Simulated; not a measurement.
# BClF2H2: the cost of one run

Method: RKS B3LYP-D4/def2-SVP.

1 further run of the same task is left out (it didn't finish).

## Step 1: The structure to begin with

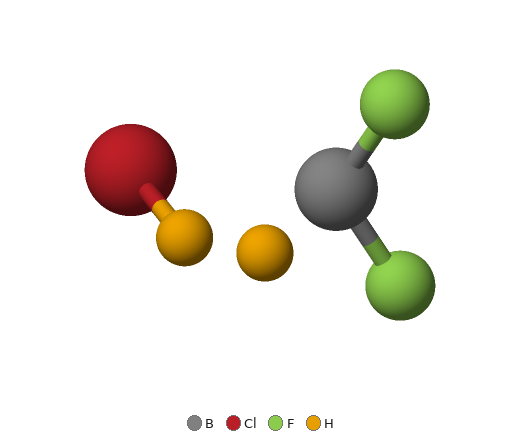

The starting structure, seen from a free direction (boron grey, chlorine red, fluorine green, hydrogen amber).

As a file:

```xyz
6

B     0.0000    0.0000    0.0000
Cl    0.0000    0.0000    2.2100
F     1.1431    0.0000   -0.6600
F    -1.1431    0.0000   -0.6600
H     0.0623   -1.4126    0.4698
H     0.0555   -1.2580    1.3665
```

## Step 2: A restrained relaxation towards end A

Springs on the bonds that form and break draw the guess towards this end; the thresholds are loose.

Input file input.yaml:

```yaml
crystal:
  periodic: [false, false, false]
  atoms:
    - { symbol: B, position_ang: [0.0, 0.0, 0.0] }
    - { symbol: Cl, position_ang: [0.0, 0.0, 2.21] }
    - { symbol: F, position_ang: [1.1431, 0.0, -0.66] }
    - { symbol: F, position_ang: [-1.1431, 0.0, -0.66] }
    - { symbol: H, position_ang: [0.0623, -1.4126, 0.4698] }
    - { symbol: H, position_ang: [0.0555, -1.258, 1.3665] }
basis:
  gaussian: { orbitals: def2-SVP }
hamiltonian:
  xc: b3lyp
  dispersion: d4
relax:
  f_tol: 0.15
  max_steps: 25
  restrain:
    - { distance: [0, 4], at: 2.39, k: 30.0 }
    - { distance: [5, 1], at: 2.57, k: 30.0 }
    - { distance: [0, 1], at: 1.86, k: 30.0 }
    - { distance: [5, 4], at: 0.66, k: 30.0 }
```

Command:

```sh
$ dft run input.yaml --threads 2 --pin off --max-ram 3072MiB --backend cpu --events-out ev --progress --plain --runs-dir out
```

What time and memory should one allow on 2 threads of Intel Xeon Platinum 8375C at 2.90GHz (Ice Lake), shared host?

About 15 s, with a peak of 0.16 GiB.
